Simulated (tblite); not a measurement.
C5H10O2: saddle-point search

The run: saddle-point search of C5H10O2, SMILES C1COCCOC1. Method and program: GFN2-xTB saddle search (eigenvector following) and harmonic vibrations, gas phase (tblite 0.8.0).

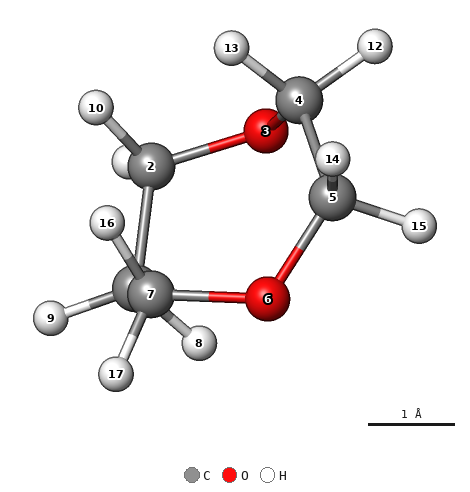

Fig. 1: The starting structure (ball-and-stick view, seen at a tilt; atoms are numbered from 1 in the order of the input).

Input:
```
{"job": {"xc": "GFN2-xTB", "basis": "xTB", "kind": "saddle"}, "charge": 0, "multiplicity": 1}
C     -1.418897    -0.541104    -0.365481
C     -1.269900     0.899839     0.113243
O     -0.153986     1.533867    -0.468692
C      1.060676     1.157112     0.132785
C      1.697289    -0.182214    -0.310478
O      0.874987    -1.313287    -0.514053
C     -0.321323    -1.431493     0.226182
H     -1.345501    -0.567564    -1.452102
H     -2.397462    -0.919371    -0.062588
H     -1.207521     0.937216     1.210894
H     -2.132278     1.491126    -0.209434
H      1.776631     1.944975    -0.120668
H      0.934478     1.152665     1.227027
H      2.461341    -0.422202     0.447924
H      2.202654    -0.044563    -1.270530
H     -0.166083    -1.210204     1.290927
H     -0.595103    -2.484799     0.125044
```

The first line tells a small driver script what to run in tblite; the rest is the geometry in Å.

Machine: 1 CPU thread, shared host.

Launch command:
```bash
OMP_NUM_THREADS=1 python <driver script> task.json out
```

Output:
```
step      E/eV     max force
  0    -650.99044   0.5026
  1    -651.02628   0.0905
  2    -651.03427   0.3085
  3    -651.03370   0.0365
  4    -651.04020   0.0569
  5    -651.04289   0.0594
  6    -651.04238   0.0165
  7    -651.04032   0.0330
  8    -651.03801   0.0263
  9    -651.03470   0.0405
 10    -651.03123   0.0398
 11    -651.02770   0.0259
 12    -651.02413   0.0355
 13    -651.01716   0.0893
 14    -651.02147   0.0278
 15    -651.01783   0.0583
 16    -651.02006   0.0150
 17    -651.01812   0.0173
 18    -651.01632   0.0180
 19    -651.01467   0.0169
 20    -651.01264   0.0228
 21    -651.01103   0.0140
 22    -651.00932   0.0361
 23    -651.01029   0.0073
 24    -651.00947   0.0124
 25    -651.00891   0.0145
 26    -651.00864   0.0068
 27    -651.00860   0.0064
 28    -651.00860   0.0000
lowest wavenumbers (cm-1): -93.0 192.9 302.5 345.9 366.2 431.1
```

Trajectory as extended XYZ (Å, eV, eV/Å), 12 frames, from step=0 to step=28:
```
17
Properties=species:S:1:pos:R:3:forces:R:3 step=0 energy=-650.99044
C    -1.4189   -0.5411   -0.3655   -0.1750  -0.1150   0.4200
C    -1.2699    0.8998    0.1132   -0.1900   0.1730  -0.4320
O    -0.1540    1.5339   -0.4687    0.2080  -0.1050   0.2610
C     1.0607    1.1571    0.1328    0.0060  -0.0090   0.0070
C     1.6973   -0.1822   -0.3105    0.0030   0.0140  -0.0030
O     0.8750   -1.3133   -0.5141    0.0080   0.0090   0.0240
C    -0.3213   -1.4315    0.2262    0.1810   0.0590  -0.2390
H    -1.3455   -0.5676   -1.4521   -0.0010  -0.0160   0.0050
H    -2.3975   -0.9194   -0.0626    0.0040   0.0030  -0.0140
H    -1.2075    0.9372    1.2109   -0.0020   0.0060  -0.0020
H    -2.1323    1.4911   -0.2094   -0.0040   0.0010  -0.0020
H     1.7766    1.9450   -0.1207   -0.0010  -0.0110   0.0090
H     0.9345    1.1527    1.2270   -0.0140  -0.0170  -0.0040
H     2.4613   -0.4222    0.4479   -0.0040   0.0080  -0.0050
H     2.2027   -0.0446   -1.2705   -0.0220   0.0020  -0.0190
H    -0.1661   -1.2102    1.2909    0.0120   0.0040  -0.0050
H    -0.5951   -2.4848    0.1250   -0.0090  -0.0080   0.0000
17
Properties=species:S:1:pos:R:3:forces:R:3 step=2 energy=-651.03427
C    -1.4644   -0.5550   -0.3026   -0.0410  -0.0630  -0.0420
C    -1.2792    0.9176    0.0682   -0.0220  -0.0110  -0.0170
O    -0.1261    1.4996   -0.4952    0.0210  -0.0250   0.0240
C     1.0722    1.1518    0.1486   -0.0040  -0.0070   0.0160
C     1.7221   -0.1815   -0.2938    0.0450  -0.1380  -0.0740
O     0.8478   -1.2326   -0.6541    0.0820   0.1990   0.2210
C    -0.2870   -1.4221    0.1670   -0.0030   0.0240  -0.0890
H    -1.5227   -0.6393   -1.3944   -0.0120  -0.0050   0.1850
H    -2.4006   -0.9222    0.1339    0.1640   0.0560  -0.0490
H    -1.2508    1.0206    1.1666   -0.0090   0.0110  -0.0370
H    -2.1169    1.5064   -0.3156    0.0110  -0.0090  -0.0150
H     1.7797    1.9550   -0.0795   -0.0060  -0.0050   0.0160
H     0.9104    1.1388    1.2379   -0.0100  -0.0140  -0.0060
H     2.3928   -0.5019    0.5305   -0.1330   0.0100  -0.1790
H     2.3263   -0.0210   -1.1955   -0.0890  -0.0350   0.1260
H    -0.0551   -1.2354    1.2264    0.0040   0.0030  -0.0800
H    -0.5485   -2.4787    0.0517    0.0030   0.0080   0.0000
17
Properties=species:S:1:pos:R:3:forces:R:3 step=5 energy=-651.04289
C    -1.4652   -0.5559   -0.2886   -0.0210  -0.0150  -0.0180
C    -1.2785    0.9243    0.0515   -0.0100  -0.0010  -0.0050
O    -0.1150    1.4958   -0.5002    0.0040  -0.0050   0.0110
C     1.0726    1.1451    0.1617   -0.0020  -0.0010   0.0070
C     1.7245   -0.1798   -0.2977    0.0090  -0.0200  -0.0120
O     0.8476   -1.2175   -0.6650    0.0110   0.0270   0.0340
C    -0.2791   -1.4185    0.1592   -0.0050   0.0040  -0.0140
H    -1.5595   -0.6616   -1.3720   -0.0010   0.0000   0.0590
H    -2.3826   -0.9154    0.1840    0.0530   0.0190  -0.0190
H    -1.2708    1.0522    1.1472   -0.0060   0.0040  -0.0190
H    -2.1078    1.5051   -0.3615    0.0090  -0.0070  -0.0040
H     1.7822    1.9536   -0.0396   -0.0030  -0.0040   0.0110
H     0.8909    1.1120    1.2471   -0.0030  -0.0090  -0.0030
H     2.3919   -0.5157    0.5154   -0.0160   0.0040  -0.0350
H     2.3245   -0.0091   -1.1953   -0.0190  -0.0030   0.0150
H    -0.0375   -1.2396    1.2161    0.0000   0.0020  -0.0130
H    -0.5383   -2.4751    0.0378    0.0000   0.0040   0.0040
17
Properties=species:S:1:pos:R:3:forces:R:3 step=7 energy=-651.04032
C    -1.4729   -0.5593   -0.2768    0.0030  -0.0030  -0.0010
C    -1.2756    0.9226    0.0506    0.0010   0.0010  -0.0020
O    -0.1153    1.4874   -0.5141    0.0030  -0.0010   0.0070
C     1.0753    1.1569    0.1523    0.0050  -0.0030   0.0040
C     1.7261   -0.1800   -0.2808    0.0110  -0.0050  -0.0080
O     0.8423   -1.1923   -0.6919    0.0110   0.0050   0.0160
C    -0.2760   -1.4228    0.1358    0.0000   0.0010   0.0000
H    -1.6049   -0.6700   -1.3540    0.0050   0.0000   0.0020
H    -2.3722   -0.9153    0.2285    0.0020   0.0010  -0.0040
H    -1.2585    1.0592    1.1445   -0.0040   0.0020  -0.0020
H    -2.1068    1.5022   -0.3597    0.0000   0.0010  -0.0050
H     1.7799    1.9645   -0.0686   -0.0030  -0.0070   0.0100
H     0.8959    1.1466    1.2386   -0.0020  -0.0090  -0.0040
H     2.3478   -0.5350    0.5596   -0.0070   0.0090  -0.0310
H     2.3693   -0.0201   -1.1497   -0.0240  -0.0010   0.0120
H    -0.0236   -1.2669    1.1936   -0.0010   0.0040  -0.0010
H    -0.5306   -2.4779   -0.0079    0.0000   0.0050   0.0080
17
Properties=species:S:1:pos:R:3:forces:R:3 step=10 energy=-651.03123
C    -1.4816   -0.5648   -0.2757    0.0030   0.0040   0.0010
C    -1.2689    0.9098    0.0725   -0.0020   0.0070   0.0000
O    -0.1288    1.4785   -0.5294    0.0050  -0.0020   0.0140
C     1.0815    1.1887    0.1186    0.0120   0.0050   0.0110
C     1.7210   -0.1803   -0.2432    0.0100   0.0120  -0.0030
O     0.8397   -1.1679   -0.7081   -0.0010  -0.0060  -0.0010
C    -0.2814   -1.4365    0.1042    0.0030  -0.0030   0.0080
H    -1.6320   -0.6546   -1.3522    0.0050  -0.0020  -0.0020
H    -2.3734   -0.9264    0.2384   -0.0040   0.0000   0.0000
H    -1.2086    1.0273    1.1672   -0.0080   0.0040  -0.0130
H    -2.1145    1.4983   -0.2950    0.0100  -0.0050  -0.0050
H     1.7743    1.9824   -0.1787   -0.0180  -0.0270   0.0230
H     0.9358    1.2506    1.2094    0.0000  -0.0150  -0.0260
H     2.2650   -0.5439    0.6455    0.0020   0.0070  -0.0220
H     2.4331   -0.0567   -1.0623   -0.0190   0.0050   0.0040
H    -0.0317   -1.3174    1.1680    0.0000   0.0050  -0.0020
H    -0.5297   -2.4873   -0.0794    0.0020   0.0100   0.0130
17
Properties=species:S:1:pos:R:3:forces:R:3 step=12 energy=-651.02413
C    -1.4866   -0.5683   -0.2746    0.0010   0.0010  -0.0010
C    -1.2632    0.9007    0.0891   -0.0010   0.0050  -0.0010
O    -0.1385    1.4736   -0.5376    0.0060  -0.0020   0.0120
C     1.0859    1.2102    0.0939    0.0110   0.0020   0.0090
C     1.7154   -0.1793   -0.2160    0.0150   0.0030  -0.0040
O     0.8389   -1.1517   -0.7188    0.0060   0.0010   0.0110
C    -0.2843   -1.4463    0.0819    0.0020   0.0000   0.0030
H    -1.6488   -0.6423   -1.3507    0.0040  -0.0020   0.0030
H    -2.3738   -0.9343    0.2444    0.0000   0.0010  -0.0020
H    -1.1740    1.0045    1.1829   -0.0070   0.0040  -0.0110
H    -2.1178    1.4946   -0.2485    0.0070  -0.0030  -0.0060
H     1.7689    1.9891   -0.2580   -0.0140  -0.0210   0.0220
H     0.9668    1.3235    1.1838   -0.0020  -0.0150  -0.0200
H     2.2013   -0.5469    0.7045   -0.0020   0.0100  -0.0340
H     2.4748   -0.0806   -0.9955   -0.0280   0.0030   0.0110
H    -0.0364   -1.3540    1.1490    0.0000   0.0060  -0.0030
H    -0.5287   -2.4926   -0.1296    0.0010   0.0080   0.0100
17
Properties=species:S:1:pos:R:3:forces:R:3 step=15 energy=-651.01783
C    -1.4903   -0.5712   -0.2735    0.0020  -0.0040  -0.0020
C    -1.2573    0.8923    0.1053    0.0010   0.0020  -0.0030
O    -0.1476    1.4700   -0.5436    0.0080  -0.0010   0.0080
C     1.0900    1.2294    0.0699    0.0120   0.0000   0.0070
C     1.7087   -0.1776   -0.1899    0.0290  -0.0080  -0.0040
O     0.8393   -1.1373   -0.7273    0.0190   0.0080   0.0240
C    -0.2866   -1.4555    0.0604   -0.0010   0.0030  -0.0030
H    -1.6637   -0.6299   -1.3488    0.0030  -0.0020   0.0040
H    -2.3731   -0.9416    0.2500    0.0020   0.0010  -0.0020
H    -1.1416    0.9830    1.1973   -0.0050   0.0030  -0.0030
H    -2.1194    1.4904   -0.2043    0.0010   0.0010  -0.0060
H     1.7629    1.9910   -0.3339   -0.0090  -0.0150   0.0180
H     0.9979    1.3917    1.1562   -0.0030  -0.0140  -0.0150
H     2.1379   -0.5468    0.7585   -0.0090   0.0170  -0.0550
H     2.5112   -0.1018   -0.9287   -0.0490   0.0000   0.0270
H    -0.0411   -1.3895    1.1303    0.0000   0.0050  -0.0010
H    -0.5275   -2.4967   -0.1780   -0.0010   0.0040   0.0070
17
Properties=species:S:1:pos:R:3:forces:R:3 step=17 energy=-651.01812
C    -1.4895   -0.5709   -0.2745    0.0010   0.0000   0.0000
C    -1.2570    0.8922    0.1058   -0.0010   0.0020  -0.0020
O    -0.1476    1.4707   -0.5430    0.0030   0.0000   0.0040
C     1.0899    1.2293    0.0700    0.0030  -0.0010   0.0050
C     1.7085   -0.1772   -0.1901    0.0060   0.0010  -0.0040
O     0.8406   -1.1399   -0.7235    0.0010  -0.0010   0.0040
C    -0.2873   -1.4560    0.0619    0.0010   0.0010   0.0030
H    -1.6603   -0.6288   -1.3502    0.0020  -0.0020   0.0010
H    -2.3736   -0.9414    0.2464    0.0000   0.0010  -0.0010
H    -1.1408    0.9817    1.1979   -0.0060   0.0030  -0.0050
H    -2.1193    1.4905   -0.2029    0.0020  -0.0010  -0.0060
H     1.7631    1.9903   -0.3337   -0.0040  -0.0070   0.0150
H     0.9979    1.3914    1.1560   -0.0040  -0.0120  -0.0040
H     2.1415   -0.5434    0.7560    0.0060   0.0030  -0.0160
H     2.5069   -0.1010   -0.9312   -0.0120   0.0030  -0.0030
H    -0.0441   -1.3904    1.1324    0.0010   0.0060   0.0010
H    -0.5289   -2.4969   -0.1772    0.0010   0.0030   0.0080
17
Properties=species:S:1:pos:R:3:forces:R:3 step=20 energy=-651.01264
C    -1.4920   -0.5737   -0.2742    0.0010   0.0000   0.0000
C    -1.2491    0.8826    0.1249   -0.0010   0.0030  -0.0010
O    -0.1578    1.4682   -0.5483    0.0040  -0.0010   0.0070
C     1.0943    1.2501    0.0425    0.0080   0.0010   0.0060
C     1.6995   -0.1739   -0.1601    0.0100   0.0020  -0.0020
O     0.8437   -1.1276   -0.7273    0.0030   0.0010   0.0060
C    -0.2903   -1.4672    0.0392    0.0010   0.0000   0.0020
H    -1.6730   -0.6131   -1.3491    0.0020  -0.0010   0.0020
H    -2.3726   -0.9493    0.2490    0.0000   0.0010  -0.0010
H    -1.1028    0.9560    1.2143   -0.0040   0.0030  -0.0070
H    -2.1199    1.4853   -0.1510    0.0040  -0.0020  -0.0040
H     1.7560    1.9878   -0.4192   -0.0090  -0.0130   0.0160
H     1.0339    1.4671    1.1215   -0.0020  -0.0110  -0.0130
H     2.0721   -0.5364    0.8128    0.0000   0.0060  -0.0220
H     2.5402   -0.1224   -0.8558   -0.0180   0.0020   0.0060
H    -0.0531   -1.4329    1.1129    0.0000   0.0040  -0.0030
H    -0.5291   -2.5008   -0.2321    0.0010   0.0050   0.0070
17
Properties=species:S:1:pos:R:3:forces:R:3 step=22 energy=-651.00932
C    -1.4932   -0.5759   -0.2742    0.0010   0.0000  -0.0010
C    -1.2407    0.8733    0.1444    0.0000   0.0040   0.0010
O    -0.1680    1.4673   -0.5515    0.0060  -0.0010   0.0120
C     1.0984    1.2691    0.0149    0.0160   0.0050   0.0070
C     1.6891   -0.1695   -0.1305    0.0180   0.0050   0.0020
O     0.8481   -1.1172   -0.7290    0.0050   0.0030   0.0120
C    -0.2928   -1.4781    0.0171    0.0030  -0.0020   0.0010
H    -1.6831   -0.5964   -1.3481    0.0010  -0.0010   0.0040
H    -2.3710   -0.9569    0.2500    0.0000   0.0000  -0.0010
H    -1.0654    0.9301    1.2303   -0.0030   0.0010  -0.0100
H    -2.1191    1.4796   -0.0989    0.0080  -0.0050   0.0000
H     1.7478    1.9801   -0.5032   -0.0180  -0.0240   0.0200
H     1.0710    1.5395    1.0839    0.0000  -0.0120  -0.0300
H     2.0016   -0.5254    0.8661   -0.0070   0.0120  -0.0330
H     2.5687   -0.1410   -0.7788   -0.0300   0.0030   0.0190
H    -0.0624   -1.4751    1.0934   -0.0010   0.0020  -0.0080
H    -0.5292   -2.5034   -0.2859    0.0020   0.0090   0.0050
17
Properties=species:S:1:pos:R:3:forces:R:3 step=25 energy=-651.00891
C    -1.4930   -0.5764   -0.2743    0.0000   0.0000   0.0000
C    -1.2378    0.8705    0.1506    0.0000   0.0020   0.0000
O    -0.1712    1.4677   -0.5517    0.0020   0.0000   0.0040
C     1.0995    1.2742    0.0063    0.0060   0.0020   0.0030
C     1.6852   -0.1677   -0.1215    0.0060   0.0020   0.0000
O     0.8501   -1.1148   -0.7285    0.0010   0.0010   0.0040
C    -0.2933   -1.4814    0.0107    0.0010  -0.0010   0.0010
H    -1.6850   -0.5909   -1.3478    0.0010   0.0000   0.0010
H    -2.3702   -0.9590    0.2496    0.0000   0.0000   0.0000
H    -1.0540    0.9221    1.2350   -0.0020   0.0010  -0.0040
H    -2.1183    1.4775   -0.0827    0.0030  -0.0020  -0.0010
H     1.7449    1.9753   -0.5284   -0.0070  -0.0090   0.0090
H     1.0829    1.5602    1.0708    0.0000  -0.0050  -0.0100
H     1.9796   -0.5202    0.8810   -0.0010   0.0040  -0.0130
H     2.5753   -0.1454   -0.7546   -0.0110   0.0010   0.0060
H    -0.0655   -1.4880    1.0875    0.0000   0.0010  -0.0030
H    -0.5292   -2.5037   -0.3019    0.0010   0.0040   0.0030
17
Properties=species:S:1:pos:R:3:forces:R:3 step=28 energy=-651.00860
C    -1.4927   -0.5771   -0.2744    0.0000   0.0000   0.0000
C    -1.2331    0.8660    0.1608    0.0000   0.0000   0.0000
O    -0.1764    1.4685   -0.5518    0.0000   0.0000   0.0000
C     1.1013    1.2824   -0.0079    0.0000   0.0000   0.0000
C     1.6789   -0.1647   -0.1066    0.0000   0.0000   0.0000
O     0.8533   -1.1108   -0.7281    0.0000   0.0000   0.0000
C    -0.2941   -1.4867   -0.0002    0.0000   0.0000   0.0000
H    -1.6885   -0.5818   -1.3473    0.0000   0.0000   0.0000
H    -2.3688   -0.9626    0.2492    0.0000   0.0000   0.0000
H    -1.0354    0.9089    1.2428    0.0000   0.0000   0.0000
H    -2.1170    1.4741   -0.0562    0.0000   0.0000   0.0000
H     1.7400    1.9673   -0.5699    0.0000   0.0000   0.0000
H     1.1027    1.5943    1.0492    0.0000   0.0000   0.0000
H     1.9429   -0.5118    0.9056    0.0000   0.0000   0.0000
H     2.5863   -0.1527   -0.7142    0.0000   0.0000   0.0000
H    -0.0704   -1.5093    1.0774    0.0000   0.0000   0.0000
H    -0.5291   -2.5040   -0.3286    0.0000   0.0000   0.0000
```

Key numbers:

| quantity | value |
| --- | --- |
| outcome | converged |
| total energy | −651.0086 eV |
| point group | Cs |
| wall time | 7.8 s |
| peak memory | 0.2 GiB |

Hardware: one thread of Intel Xeon Platinum 8259CL. The machine was shared with other jobs.
